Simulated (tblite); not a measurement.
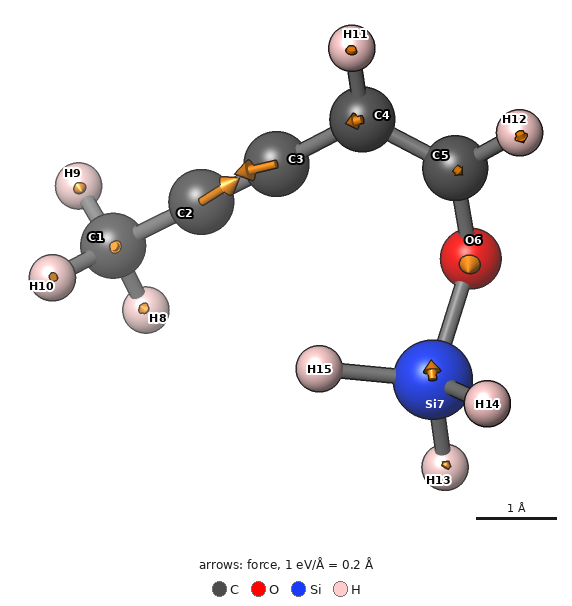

Starting geometry of C$_{5}$H$_{8}$OSi with the computed forces as orange arrows. The picture is a ball-and-stick view, seen at a tilt.

Level of theory: GFN2-xTB geometry optimisation, gas phase (tblite). 

Is this structure relaxed? If not, where do the atoms go?

Answer. It isn't relaxed: the largest force vector, on C2, is 3.46 eV/Å. The final displacements have little in common with the starting forces (cosine between the two patterns 0.11). Over 169 geometry steps the energy falls by 15.5 kcal/mol. The atom that moves furthest after the best rigid fit is H15 (2.25 Å). By element the largest moves are H 2.25 Å, O 0.96 Å, Si 0.33 Å, C 0.31 Å. Some distances before and after: O6–Si7 1.741 → 1.627 Å, C5–O6 1.390 → 1.338 Å, C2–C3 1.241 → 1.204 Å, C1–H8 1.115 → 1.090 Å. Bond angles that change, for instance: C5–O6–Si7 117.6° → 136.7°, O6–Si7–H13 112.2° → 97.9°, O6–C5–H12 121.7° → 111.9°. Groups turn about C5–O6 by about 80°.

The GFN2-xTB geometry optimisation behind this (15 atoms in its input) needed 3.1 s on one thread of Intel Xeon at 2.5 GHz, with a peak memory of 0.18 GiB. The host was shared, so the time is rough.
